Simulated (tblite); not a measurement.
# One shape, several levels: CH6ClNSi (SMILES CN[SiH2]Cl)

Aim: a comparison of 3 runs (GFN1-xTB, GFN2-xTB, IPEA1-xTB) of CH6ClNSi. 

The calculation is run with tblite 0.8.0.

29 further runs of the same task are left out: 29 set aside as unsound or not needed.

## 1. The structure to begin with

CH6ClNSi: 10 atoms, total charge 0, spin state singlet. SMILES: `CN[SiH2]Cl`. The Si3–Cl4 distance was set to 3.112 Å, away from the relaxed value. At this shape a bond of the SMILES string is far longer than usual.

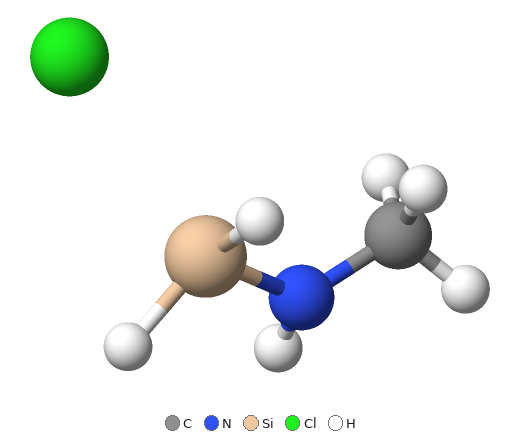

Viewed from a chosen angle; carbon grey, nitrogen blue, silicon light orange, chlorine green, hydrogen white.

## 2. Energy and forces at GFN1-xTB (run 1)

job.py reads:

```python
import json
import numpy as np
from ase import Atoms
from tblite.ase import TBLite
from ase.units import Hartree
from ase.units import Debye

mol = Atoms(
    symbols=["C", "N", "Si", "Cl", "H", "H", "H", "H", "H", "H"],
    positions=[
        [-0.072446, 1.940867, -0.203169],
        [-0.266846, 0.922867, -1.216769],
        [0.647554, -0.503933, -1.309969],
        [0.138000, -2.533300, 0.993900],
        [-0.663546, 1.764767, 0.702831],
        [-0.324246, 2.930467, -0.593469],
        [0.979954, 1.965467, 0.089431],
        [-1.199446, 0.906867, -1.599369],
        [0.290154, -1.197533, -2.566269],
        [2.082554, -0.159433, -1.205969],
    ],
)
start = mol.get_positions()

mol.calc = TBLite(method="GFN1-xTB", accuracy=0.1)
print(f"E: {mol.get_potential_energy() / Hartree:.6f} Eh")
print(f"Dipole: {np.linalg.norm(mol.get_dipole_moment()) / Debye:.4f} D")
for a, q in zip(mol, mol.get_charges()):
    print(f"{a.symbol}{a.index + 1} {q:+.4f}")
print("Forces (eV/angstrom):")
for a, F in zip(mol, mol.get_forces()):
    print(f"{a.symbol:<2} {F[0]:11.6f} {F[1]:11.6f} {F[2]:11.6f}")
json.dump(dict(energy=mol.get_potential_energy(), forces=mol.get_forces().tolist(), dipole=mol.get_dipole_moment().tolist(), charges=mol.get_charges().tolist(),
               symbols=mol.get_chemical_symbols(), start=start.tolist(), final=mol.positions.tolist()), open("results.json", "w"))
```

The run is started by

```
$ python job.py
```

The program printed:

```text
------------------------------------------------------------
  cycle        total energy    energy error   density error
------------------------------------------------------------
      1     -14.54398246177  -1.4652422E+01   5.2209373E-01
      2     -14.64080585813  -9.6823396E-02   2.6317855E-01
      3     -14.64201397203  -1.2081139E-03   1.0535751E-01
      4     -14.64374115383  -1.7271818E-03   3.4453983E-02
      5     -14.64494764916  -1.2064953E-03   1.4266364E-02
      6     -14.64564995008  -7.0230092E-04   4.0228217E-03
      7     -14.64566716991  -1.7219833E-05   1.3833722E-03
      8     -14.64567180511  -4.6352000E-06   4.3395451E-05
      9     -14.64567180689  -1.7836452E-09   1.0265757E-05
     10     -14.64567180706  -1.6616042E-10   3.1661111E-06
     11     -14.64567180707  -7.3896445E-12   1.0588925E-06
------------------------------------------------------------

 total:                                   0.027 sec
E: -14.645672 Eh
Dipole: 8.3558 D
C1 +0.0714
N2 -0.3607
Si3 +0.4886
Cl4 -0.5367
H5 +0.0448
H6 +0.0311
H7 +0.0434
H8 +0.2325
H9 -0.0085
H10 -0.0060
Forces (eV/angstrom):
C     0.068104    0.846632    0.576118
N     0.145946   -1.090040    0.016922
Si    0.399449   -1.546585    0.722783
Cl    0.451038    1.814310   -2.047969
H    -0.060623   -0.081882   -0.175921
H    -0.079255   -0.041449   -0.096730
H     0.031893   -0.052835    0.009725
H    -0.361012    0.391428    0.024039
H    -0.038363    0.040277    0.670347
H    -0.557176   -0.279855    0.300685
```

Run time: 1 s. Hardware: 1 thread of Intel Xeon at 2.50GHz (Skylake/Cascade Lake), shared host.

## 3. Energy and gradient at GFN2-xTB (run 2)

xtb_job.py reads:

```python
# GFN2-xTB energy and gradient
import json
import numpy as np
from tblite.interface import Calculator

symbols = ["C", "N", "Si", "Cl", "H", "H", "H", "H", "H", "H"]
numbers = np.array([6, 7, 14, 17, 1, 1, 1, 1, 1, 1])
positions = np.array([  # bohr
    [-0.136903, 3.667707, -0.383934],
    [-0.504266, 1.743966, -2.299360],
    [1.223700, -0.952295, -2.475483],
    [0.260782, -4.787243, 1.878199],
    [-1.253920, 3.334926, 1.328158],
    [-0.612736, 5.537780, -1.121494],
    [1.851845, 3.714194, 0.169000],
    [-2.266624, 1.713730, -3.022369],
    [0.548312, -2.263009, -4.849546],
    [3.935457, -0.301285, -2.278951],
])

calculator = Calculator("GFN2-xTB", numbers, positions, charge=0, uhf=0)
calculator.set("verbosity", 0)
calculator.set("accuracy", 0.1)
sp = calculator.singlepoint()

print(f"E(total): {sp.get('energy') * 627.5095:.8f} kcal/mol")
eps = np.atleast_2d(sp.get("orbital-energies")) * 27.211386
occ = np.atleast_2d(sp.get("orbital-occupations"))
filled = occ.sum(axis=0) if eps.shape[0] == 1 else occ[0]
homo = np.nonzero(filled > 0.5)[0].max()
print(f"HOMO {eps[0, homo]:.4f} eV")
if homo + 1 < eps.shape[1]:
    print(f"LUMO {eps[0, homo + 1]:.4f} eV, gap {eps[0, homo + 1] - eps[0, homo]:.4f} eV")
mu = sp.get("dipole") * 2.541746
print(f"|mu|: {np.linalg.norm(mu):.4f} D, components " + " ".join(f"{c:.4f}" for c in mu))
q = sp.get("charges")
g = sp.get("gradient")
print("atom     charge      dE/dx        dE/dy        dE/dz   (Eh/bohr)")
for i, s in enumerate(symbols):
    print(f"{s:<2}{i + 1:<3} {q[i]:9.4f} {g[i, 0]:12.7f} {g[i, 1]:12.7f} {g[i, 2]:12.7f}")
print(f"gradient norm {np.linalg.norm(g):.6f} Eh/bohr")
out = {k: np.asarray(sp.get(k)).tolist() for k in ("energy", "gradient", "charges", "dipole", "orbital-energies", "orbital-occupations")}
out.update(symbols=symbols, positions=(positions * 0.529177210903).tolist())
json.dump(out, open("results.json", "w"))
```

The run is started by

```
$ python xtb_job.py
```

The program printed:

```text
E(total): -9028.89204074 kcal/mol
HOMO -9.6362 eV
LUMO -8.1315 eV, gap 1.5048 eV
|mu|: 7.4685 D, components 0.0772 5.8859 -4.5965
atom     charge      dE/dx        dE/dy        dE/dz   (Eh/bohr)
C 1     -0.0461   -0.0024643   -0.0045425   -0.0030970
N 2     -0.2579   -0.0034537    0.0044606   -0.0057417
Si3      0.5428   -0.0071134    0.0191089   -0.0050228
Cl4     -0.5801   -0.0060204   -0.0250484    0.0278451
H 5      0.0600   -0.0000760    0.0011238    0.0033149
H 6      0.0593    0.0016998    0.0023608    0.0013703
H 7      0.0583    0.0026388    0.0016974    0.0009598
H 8      0.1826    0.0035119   -0.0026595   -0.0013604
H 9     -0.0176    0.0015961   -0.0010850   -0.0120468
H 10    -0.0015    0.0096810    0.0045838   -0.0062213
gradient norm 0.048353 Eh/bohr
```

It took 0.57 s on 1 thread of Intel Xeon at 2.50GHz (Skylake/Cascade Lake), shared host.

## 4. Energy and gradient at IPEA1-xTB (run 3)

input.xyz reads:

```xyz
10

C     -0.072446     1.940867    -0.203169
N     -0.266846     0.922867    -1.216769
Si     0.647554    -0.503933    -1.309969
Cl     0.138000    -2.533300     0.993900
H     -0.663546     1.764767     0.702831
H     -0.324246     2.930467    -0.593469
H      0.979954     1.965467     0.089431
H     -1.199446     0.906867    -1.599369
H      0.290154    -1.197533    -2.566269
H      2.082554    -0.159433    -1.205969
```

script.py reads:

```python
"""IPEA1-xTB energy and gradient"""
import json
import numpy as np
from tblite.interface import Calculator
from tblite.interface import symbols_to_numbers

symbols = list(map(str, np.loadtxt("input.xyz", skiprows=2, usecols=0, dtype=str, ndmin=1)))
numbers = np.array(symbols_to_numbers(symbols))
positions = np.loadtxt("input.xyz", skiprows=2, usecols=(1, 2, 3), ndmin=2) / 0.52917721

xtb = Calculator("IPEA1-xTB", numbers, positions, charge=0, uhf=0)
xtb.set("verbosity", 0)
xtb.set("accuracy", 0.1)
xtb.add("spin-polarization", 1.0)
wfn = xtb.singlepoint()

print(f"total energy: {wfn.get('energy') * 2625.4996:.8f} kJ/mol")
eps = np.atleast_2d(wfn.get("orbital-energies")) * 27.211386
occ = np.atleast_2d(wfn.get("orbital-occupations"))
filled = occ.sum(axis=0) if eps.shape[0] == 1 else occ[0]
homo = np.nonzero(filled > 0.5)[0].max()
print("  MO   occupation   energy/eV")
for i in range(max(0, homo - 4), min(eps.shape[1], homo + 5)):
    print(f"{i + 1:4d} {filled[i]:10.4f} {eps[0, i]:12.4f}")
mu = wfn.get("dipole") * 2.541746
print(f"Dipole moment: {np.linalg.norm(mu):.4f} D, components " + " ".join(f"{c:.4f}" for c in mu))
q = wfn.get("charges")
g = wfn.get("gradient")
print("atom     charge      dE/dx        dE/dy        dE/dz   (Eh/bohr)")
for i, s in enumerate(symbols):
    print(f"{s:<2}{i + 1:<3} {q[i]:9.4f} {g[i, 0]:12.7f} {g[i, 1]:12.7f} {g[i, 2]:12.7f}")
print(f"gradient norm {np.linalg.norm(g):.6f} Eh/bohr")
out = {k: np.asarray(wfn.get(k)).tolist() for k in ("energy", "gradient", "charges", "dipole", "orbital-energies", "orbital-occupations")}
out.update(symbols=symbols, positions=(positions * 0.529177210903).tolist())
json.dump(out, open("results.json", "w"))
```

The run is started by

```
$ python script.py
```

The program printed:

```text
total energy: -41714.91566781 kJ/mol
  MO   occupation   energy/eV
   9     1.0000     -13.9436
  10     1.0000     -13.1028
  11     1.0000     -12.3007
  12     1.0000     -11.9727
  13     1.0000     -11.9570
  14     0.0000      -8.8353
  15     0.0000      -6.9531
  16     0.0000      -5.7703
  17     0.0000      -5.7239
Dipole moment: 9.7211 D, components -0.0747 7.7333 -5.8899
atom     charge      dE/dx        dE/dy        dE/dz   (Eh/bohr)
C 1      0.0139   -0.0027292   -0.0203663   -0.0109298
N 2     -0.2374   -0.0118575    0.0327143   -0.0116835
Si3      0.4191   -0.0168683    0.0216212    0.0039698
Cl4     -0.6116   -0.0087741   -0.0359419    0.0401809
H 5      0.0604    0.0004781    0.0024237    0.0062244
H 6      0.0495    0.0016271    0.0024799    0.0017902
H 7      0.0577    0.0015364    0.0022196    0.0007813
H 8      0.2134    0.0129570   -0.0099803    0.0034406
H 9      0.0193   -0.0017550   -0.0052140   -0.0264539
H 10     0.0158    0.0253853    0.0100439   -0.0073200
gradient norm 0.086678 Eh/bohr
```

Wall time 0.77 s (1 thread of Intel Xeon at 2.50GHz (Skylake/Cascade Lake), shared host).

## 5. Overview of the runs

| run | level | spin polarization | energy (Eh) | dipole moment (D) | largest force (eV/Å) | wall time |
| --- | --- | --- | --- | --- | --- | --- |
| 1 | GFN1-xTB | – | -14.645672 | 8.36 | 2.773 | 1 s |
| 2 | GFN2-xTB | – | -14.388455 | 7.47 | 1.951 | 0.57 s |
| 3 | IPEA1-xTB | 1 | -15.888373 | 9.72 | 2.809 | 0.77 s |

## 6. Outcome

```
                       quantity         value
            run 3: total energy  -15.88837 Eh
           run 3: dipole moment        9.72 D
             run 3: HOMO energy     -11.96 eV
             run 3: LUMO energy      -8.84 eV
           run 3: HOMO–LUMO gap       3.12 eV
run 3: largest force on an atom    2.809 eV/Å
```

The dipole moment (its size) runs from 7.47 D (GFN2-xTB) to 9.72 D (IPEA1-xTB). Force-field and semi-empirical energies have zeros of their own, so their totals don't compare. All runs together took 2.4 s, the longest 1 s.
